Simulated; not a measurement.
# ZrN: geometry relaxation (part 1 of 3)

- system: ZrN (slab, 4 atoms in the cell)
- method: DFT PBE+D3(BJ), scalar-relativistic, plane waves, PAW, PAW set soft_1, spin-polarised

The input holds or restrains some coordinates. Forces given for the steps count only the free coordinates. Figures and captions count atoms from 1; the log counts them from 0 in places.

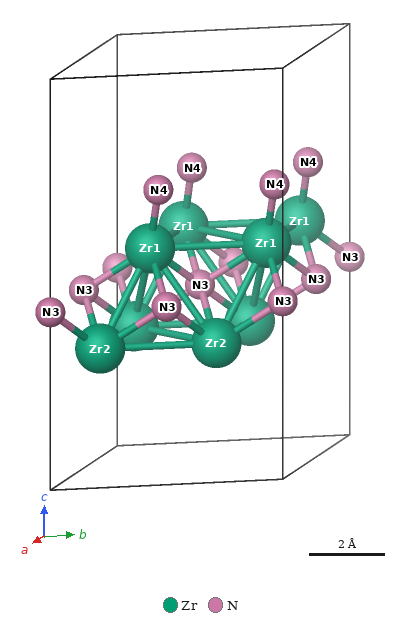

Fig. 1: The starting structure (ball-and-stick view of the 2 × 2 repeat of the cell, with the vacuum cut short, seen slightly off an axis; atoms are numbered from 1 in the order of the input). An atom can appear more than once, as a periodic image.

**The input**
```yaml
crystal:
  lattice:
    - [3.2174032546, 0.0, 0.0]
    - [-1.6087016273, 2.7863529527, 0.0]
    - [0.0, 0.0, 17.9955028745]
  atoms:
    - { symbol: Zr, position: [0.3333333333, 0.6666666667, 0.360951451] }
    - { symbol: Zr, position: [0.6666666667, 0.3333333333, 0.2222777562] }
    - { symbol: "N", position: [0.0, 0.0, 0.2916146036] }
    - { symbol: "N", position: [0.6666666667, 0.8333333333, 0.4598650525], spin: 3.0 }
basis:
  ecutwfc: 420
kpoints:
  mp_grid: { grid: [9, 9, 1] }
hamiltonian:
  xc: pbe
  pseudopotentials: { kind: paw, paw: { folder: soft_1 } }
  dispersion: d3bj
scf:
  occupations: { method: gaussian, width: 0.1 }
output:
  forces: true
  eigenvalues: true
  populations: true
  write_density: true
  write_potential: true
  elf: true
  volumetric_format: npy
magnetization:
  spin_polarized: true
relax:
  adjacent_minimum: "off"
  f_tol: 0.025
  max_steps: 16
  constraints: [{ sites: [0, 1, 2] }, { sites: [3], fix: xy }]
efield:
  axis: 3
  dipole_correction: true
  ramp_width: 0.04
```

Launched with:
```bash
dft run input.yaml --threads 1 --pin off --max-ram 3072MiB --backend cpu --events-out ev --progress --plain --runs-dir out
```

**What the program printed**
```
Engine: dft, x86_64-unknown-linux-gnu
Pseudopotentials: kind: paw
Pseudopotential: Zr, paw, valence charge 12, recommended cutoff 420 eV (normal), [file]
Pseudopotential: N, paw, valence charge 5, recommended cutoff 420 eV (normal), [file]
Functional definition: PBE
  parameter kappa = 0.804
  parameter beta = 0.06672455060314922
  exchange = pbe_x(kappa = kappa, mu = beta*pi^2/3)
  correlation = pbe_c(beta = beta)
Crystal: 4 atoms, lattice volume = 161.326 Å³
Basis set: ecut = 420 eV, 3217 PW (Γ), exchange–correlation on 48×48×250 points (8 copies of the dense FFT grid, shifted against one another)
Bands: 23, of which v1, the nominal top of the filled ones, is band 17 counted from 1 (16 counted from 0)
Symmetry: 2 space group operations
k-points: 25 of 81 (time reversal used)
Non-local potential: Zr, projectors of the file, l = 0: 3, l = 1: 2, l = 2: 2, l = 3: 1
Non-local potential: N, projectors of the file, l = 0: 2, l = 1: 2, l = 2: 1
PAW form: soft (Blöchl's): semilocal exchange-correlation on the pseudo side does not see the compensation charge
PAW one-centre angular grid: Zr, 590 points (default); XC on 64 Gauss nodes
PAW one-centre angular grid: N, 110 points (default); XC on 64 Gauss nodes
Initial density: superposition of atomic densities (neutral atoms: chi_scale 0, normalization atom)
Starting moments: Σ|m| = 3 μB on 1 of 4 sites
Initial wavefunctions: pseudopotential atomic-orbital guess
Functional: x = pbe(κ = 0.804, μ = 0.2195149727645171), c = pbe(β = 0.06672455060314922)
SCF iter   1: F=—  HF=-9138.522110 eV  |F-HF|=—  |Δ(HF+E_count)|=         —  Δρ=4.46e-2 (↑3.78e-2 ↓4.46e-2)  dr2=2.06e1  dr2_m=7.46e-1  M=1.264 μB ∫|m|=1.932 μB  β_m=0.52  ethr=3.10e-3  p=0.000 e·Å  D=7.44e-7 V/Å  ΔV_dip=-0.00 eV  dr2_dipole=1.97e0  V_vac-E_F(+/−)=7.17/7.17 eV  ⟨swp⟩=7.7  Hψ=6367  notcnv=0
Mixer restart at iter 1: flushing history
efield: sawtooth ramp at fractional position 0.8211 (placed from the atoms, in the widest stretch of the axis that holds none; the zero of the levels goes with the place), width 0.0400; the density the first Hamiltonian is built on has a dipole p = 0.000 e·Å; the dipole correction subtracts the counter field D = 7.44e-7 V/Å, which shifts the + side's vacuum level by -0.00 eV against the − side's; the planar-averaged density in the ramp window peaks in size at 3.4e-6 e/Å³
preconditioner: auto → LDOS  [metal: Δε(μ)=0.020 eV  Ē_g=7.848 eV  σ=0.100 eV  W_gap=0.11  n_scr=12 (ndim 8)  ℏωp=11.7 eV  f_vac=0.551  D(μ)=2.67/eV (n_scr^D=8)]
spin=Collinear: LDOS preconditioning applied to the charge; magnetization (m = ρ↑ − ρ↓) channel mixes plain (no charge-response kernel on spin).
SCF iter   2: F=—  HF=-9136.997552 eV  |F-HF|=—  |Δ(HF+E_count)|=    1.52e0  Δρ=2.74e-2 (↑2.36e-2 ↓2.74e-2)  dr2=8.48e0  dr2_m=3.45e-1  M=1.115 μB ∫|m|=1.755 μB  β_m=0.55  ethr=3.10e-3  p=-0.053 e·Å  D=-5.99e-2 V/Å  ΔV_dip=1.08 eV  dr2_dipole=1.29e0  V_vac-E_F(+/−)=7.06/5.98 eV  ⟨swp⟩=3.0  Hψ=2404  notcnv=0  defer=45
density mixer auto → msr1: a metal under ldos (density of states about μ 1.66 of a free-electron gas's, 12 screened modes)
SCF iter   3: F=—  HF=-9136.376763 eV  |F-HF|=—  |Δ(HF+E_count)|=   6.21e-1  Δρ=5.40e-3 (↑5.40e-3 ↓5.09e-3)  dr2=2.46e-1  dr2_m=1.39e-2  M=1.045 μB ∫|m|=1.487 μB  β_m=0.66  ethr=3.10e-3  p=-0.169 e·Å  D=-1.89e-1 V/Å  ΔV_dip=3.40 eV  dr2_dipole=4.72e-2  V_vac-E_F(+/−)=7.46/4.06 eV  ⟨swp⟩=3.8  Hψ=2993  notcnv=0  defer=48
SCF iter   4: F=—  HF=-9136.418777 eV  |F-HF|=—  |Δ(HF+E_count)|=         —  Δρ=3.80e-3 (↑1.73e-3 ↓3.80e-3)  dr2=1.03e-1  dr2_m=8.50e-3  M=1.084 μB ∫|m|=1.428 μB  β_m=0.66  ethr=7.22e-4  p=-0.168 e·Å  D=-1.88e-1 V/Å  ΔV_dip=3.39 eV  dr2_dipole=3.89e-2  V_vac-E_F(+/−)=7.76/4.37 eV  ⟨swp⟩=2.4  Hψ=1964  notcnv=0  defer=57
SCF iter   5: F=—  HF=-9136.415790 eV  |F-HF|=—  |Δ(HF+E_count)|=   2.99e-3  Δρ=1.15e-3 (↑1.12e-3 ↓1.15e-3)  dr2=4.56e-3  dr2_m=1.56e-3  M=1.229 μB ∫|m|=1.545 μB  β_m=0.73  ethr=3.03e-4  p=-0.175 e·Å  D=-1.96e-1 V/Å  ΔV_dip=3.53 eV  dr2_dipole=3.40e-7  V_vac-E_F(+/−)=7.93/4.39 eV  ⟨swp⟩=1.6  Hψ=1206  notcnv=0  defer=57
SCF iter   6: F=—  HF=-9136.421352 eV  |F-HF|=—  |Δ(HF+E_count)|=   5.56e-3  Δρ=1.14e-3 (↑1.12e-3 ↓1.14e-3)  dr2=6.55e-4  dr2_m=1.80e-3  M=1.337 μB ∫|m|=1.649 μB  β_m=0.87  ethr=1.34e-5  p=-0.174 e·Å  D=-1.95e-1 V/Å  ΔV_dip=3.51 eV  dr2_dipole=2.41e-6  V_vac-E_F(+/−)=7.97/4.46 eV  ⟨swp⟩=3.0  Hψ=1934  notcnv=0  defer=57
SCF iter   7: F=—  HF=-9136.430314 eV  |F-HF|=—  |Δ(HF+E_count)|=   8.96e-3  Δρ=1.28e-3 (↑1.28e-3 ↓1.16e-3)  dr2=9.59e-4  dr2_m=2.14e-3  M=1.477 μB ∫|m|=1.790 μB  β_m=0.93  ethr=1.93e-6  p=-0.173 e·Å  D=-1.94e-1 V/Å  ΔV_dip=3.50 eV  dr2_dipole=1.83e-4  V_vac-E_F(+/−)=8.00/4.50 eV  ⟨swp⟩=2.9  Hψ=2147  notcnv=0  defer=57
SCF iter   8: F=—  HF=-9136.442057 eV  |F-HF|=—  |Δ(HF+E_count)|=   1.17e-2  Δρ=1.15e-3 (↑1.15e-3 ↓1.00e-3)  dr2=5.05e-4  dr2_m=1.63e-3  M=1.624 μB ∫|m|=1.944 μB  β_m=0.36  ethr=1.93e-6  p=-0.173 e·Å  D=-1.94e-1 V/Å  ΔV_dip=3.49 eV  dr2_dipole=4.13e-5  V_vac-E_F(+/−)=8.01/4.52 eV  ⟨swp⟩=3.0  Hψ=2223  notcnv=0  defer=57
SCF iter   9: F=—  HF=-9136.452949 eV  |F-HF|=—  |Δ(HF+E_count)|=         —  Δρ=1.08e-3 (↑1.08e-3 ↓9.13e-4)  dr2=4.63e-4  dr2_m=1.40e-3  M=1.771 μB ∫|m|=2.102 μB  β_m=0.97  ethr=1.49e-6  p=-0.174 e·Å  D=-1.95e-1 V/Å  ΔV_dip=3.51 eV  dr2_dipole=4.77e-6  V_vac-E_F(+/−)=8.00/4.49 eV  ⟨swp⟩=3.1  Hψ=2357  notcnv=0  defer=57
SCF iter  10: F=—  HF=-9136.463612 eV  |F-HF|=—  |Δ(HF+E_count)|=   1.07e-2  Δρ=1.01e-3 (↑5.02e-4 ↓1.01e-3)  dr2=1.00e-2  dr2_m=5.87e-4  M=1.905 μB ∫|m|=2.258 μB  β_m=0.33  ethr=1.36e-6  p=-0.176 e·Å  D=-1.98e-1 V/Å  ΔV_dip=3.56 eV  dr2_dipole=5.21e-3  V_vac-E_F(+/−)=8.01/4.45 eV  ⟨swp⟩=3.6  Hψ=2601  notcnv=0  defer=56  recentre
SCF iter  11: F=—  HF=-9136.457601 eV  |F-HF|=—  |Δ(HF+E_count)|=   6.01e-3  Δρ=9.69e-4 (↑9.69e-4 ↓7.99e-4)  dr2=9.27e-4  dr2_m=1.12e-3  M=1.832 μB ∫|m|=2.168 μB  β_m=0.41  ethr=1.36e-6  p=-0.177 e·Å  D=-1.98e-1 V/Å  ΔV_dip=3.57 eV  dr2_dipole=2.17e-4  V_vac-E_F(+/−)=8.02/4.45 eV  ⟨swp⟩=3.3  Hψ=2488  notcnv=0  defer=56
SCF iter  12: F=—  HF=-9136.463224 eV  |F-HF|=—  |Δ(HF+E_count)|=   5.62e-3  Δρ=3.82e-4 (↑2.91e-4 ↓3.82e-4)  dr2=7.70e-4  dr2_m=1.26e-4  M=1.899 μB ∫|m|=2.248 μB  β_m=0.56  ethr=1.36e-6  p=-0.181 e·Å  D=-2.03e-1 V/Å  ΔV_dip=3.65 eV  dr2_dipole=3.60e-4  V_vac-E_F(+/−)=8.03/4.38 eV  ⟨swp⟩=3.2  Hψ=2271  notcnv=0  defer=56
SCF iter  13: F=—  HF=-9136.461788 eV  |F-HF|=—  |Δ(HF+E_count)|=   1.44e-3  Δρ=1.23e-3 (↑1.23e-3 ↓1.23e-3)  dr2=3.00e-2  dr2_m=1.66e-3  M=1.931 μB ∫|m|=2.301 μB  β_m=0.43  ethr=1.36e-6  p=-0.183 e·Å  D=-2.06e-1 V/Å  ΔV_dip=3.70 eV  dr2_dipole=1.38e-2  V_vac-E_F(+/−)=8.01/4.31 eV  ⟨swp⟩=3.2  Hψ=2433  notcnv=0  defer=59  recentre
SCF iter  14: F=—  HF=-9136.461318 eV  |F-HF|=—  |Δ(HF+E_count)|=   4.70e-4  Δρ=1.32e-3 (↑1.32e-3 ↓1.32e-3)  dr2=3.36e-2  dr2_m=1.91e-3  M=1.933 μB ∫|m|=2.302 μB  β_m=0.40  ethr=1.36e-6  p=-0.183 e·Å  D=-2.05e-1 V/Å  ΔV_dip=3.69 eV  dr2_dipole=1.55e-2  V_vac-E_F(+/−)=8.02/4.32 eV  ⟨swp⟩=1.6  Hψ=1287  notcnv=0  defer=59
SCF iter  15: F=—  HF=-9136.452017 eV  |F-HF|=—  |Δ(HF+E_count)|=   9.30e-3  Δρ=2.69e-3 (↑2.65e-3 ↓2.69e-3)  dr2=1.10e-1  dr2_m=8.40e-3  M=1.954 μB ∫|m|=2.342 μB  β_m=0.61  ethr=1.36e-6  p=-0.184 e·Å  D=-2.07e-1 V/Å  ΔV_dip=3.72 eV  dr2_dipole=5.11e-2  V_vac-E_F(+/−)=7.99/4.27 eV  ⟨swp⟩=3.1  Hψ=2315  notcnv=0  defer=60  recentre
SCF iter  16: F=—  HF=-9136.460134 eV  |F-HF|=—  |Δ(HF+E_count)|=   8.12e-3  Δρ=1.57e-3 (↑1.54e-3 ↓1.57e-3)  dr2=4.49e-2  dr2_m=2.65e-3  M=1.937 μB ∫|m|=2.310 μB  β_m=0.43  ethr=1.36e-6  p=-0.183 e·Å  D=-2.05e-1 V/Å  ΔV_dip=3.69 eV  dr2_dipole=2.11e-2  V_vac-E_F(+/−)=8.01/4.32 eV  ⟨swp⟩=2.9  Hψ=2244  notcnv=0  defer=59
SCF iter  17: F=—  HF=-9136.463149 eV  |F-HF|=—  |Δ(HF+E_count)|=   3.02e-3  Δρ=7.48e-4 (↑7.48e-4 ↓7.20e-4)  dr2=1.38e-2  dr2_m=4.43e-4  M=1.922 μB ∫|m|=2.284 μB  β_m=0.59  ethr=1.36e-6  p=-0.182 e·Å  D=-2.05e-1 V/Å  ΔV_dip=3.68 eV  dr2_dipole=6.37e-3  V_vac-E_F(+/−)=8.03/4.35 eV  ⟨swp⟩=3.0  Hψ=2155  notcnv=0  defer=59
SCF iter  18: F=—  HF=-9136.463618 eV  |F-HF|=—  |Δ(HF+E_count)|=   4.69e-4  Δρ=4.24e-4 (↑4.24e-4 ↓4.00e-4)  dr2=4.76e-3  dr2_m=1.37e-4  M=1.917 μB ∫|m|=2.275 μB  β_m=0.76  ethr=1.36e-6  p=-0.183 e·Å  D=-2.05e-1 V/Å  ΔV_dip=3.70 eV  dr2_dipole=2.14e-3  V_vac-E_F(+/−)=8.04/4.34 eV  ⟨swp⟩=2.5  Hψ=1638  notcnv=0  defer=58
SCF iter  19: F=—  HF=-9136.463715 eV  |F-HF|=—  |Δ(HF+E_count)|=   9.66e-5  Δρ=1.19e-4 (↑1.15e-4 ↓1.19e-4)  dr2=1.20e-4  dr2_m=1.50e-5  M=1.909 μB ∫|m|=2.262 μB  β_m=0.72  ethr=1.36e-6  p=-0.184 e·Å  D=-2.06e-1 V/Å  ΔV_dip=3.71 eV  dr2_dipole=4.67e-5  V_vac-E_F(+/−)=8.06/4.35 eV  ⟨swp⟩=2.7  Hψ=1993  notcnv=0  defer=59
SCF iter  20: F=—  HF=-9136.463746 eV  |F-HF|=—  |Δ(HF+E_count)|=   3.13e-5  Δρ=3.81e-5 (↑2.82e-5 ↓3.81e-5)  dr2=1.07e-5  dr2_m=6.53e-7  M=1.911 μB ∫|m|=2.265 μB  β_m=0.63  ethr=3.52e-7  p=-0.184 e·Å  D=-2.06e-1 V/Å  ΔV_dip=3.71 eV  dr2_dipole=1.62e-6  V_vac-E_F(+/−)=8.06/4.35 eV  ⟨swp⟩=2.3  Hψ=1596  notcnv=0  defer=58
SCF iter  21: F=-9136.463748 eV  HF=-9136.463748 eV  |F-HF|=6.22e-7  |Δ(HF+E_count)|=   1.87e-6  Δρ=1.64e-5 (↑8.59e-6 ↓1.64e-5)  dr2=1.31e-6  dr2_m=1.10e-7  M=1.911 μB ∫|m|=2.266 μB  ethr=3.13e-8  p=-0.184 e·Å  D=-2.06e-1 V/Å  ΔV_dip=3.71 eV  dr2_dipole=5.53e-8  V_vac-E_F(+/−)=8.06/4.35 eV  ⟨swp⟩=20.1  Hψ=12572  notcnv=0
SCF 1 converged in 21 iterations: F = -9136.463748 eV  dr2 = 1.31e-6
  greatest PAW one-centre occupation: 0.997 electrons in one spin orbital (limit 2), on the Zr atom at site 1 (counted from 0), in its partial waves of l = 0
relax step   1: F+E_penalty+E_count = -9136.46374767 eV  Δ(F+E_penalty+E_count) = +0.000e0 eV  max|allowed force component| = 1.902e0 eV/Å  Δτ_max = 0.0000 Å  (21 SCF iters, dr2 threshold 1.56e-5 eV, accepted)
Initial density: handed on by an earlier stage of this run
Starting moments: Σ|m| = 3 μB on 1 of 4 sites; this step starts from the density that it was given
Initial wavefunctions: those handed on with the density
iter 1 solved again at ethr=4.67e-4 eV; its pass at ethr=3.10e-3 eV (dr2=1.59e-1 eV) is discarded
```

Run time: the PBE+D3(BJ) relaxation behind this (4 atoms in its input) needed 73 s on one thread of Intel Xeon Platinum 8488C (Sapphire Rapids), with a peak memory of 0.54 GiB. The host was shared, and the program was a development build.
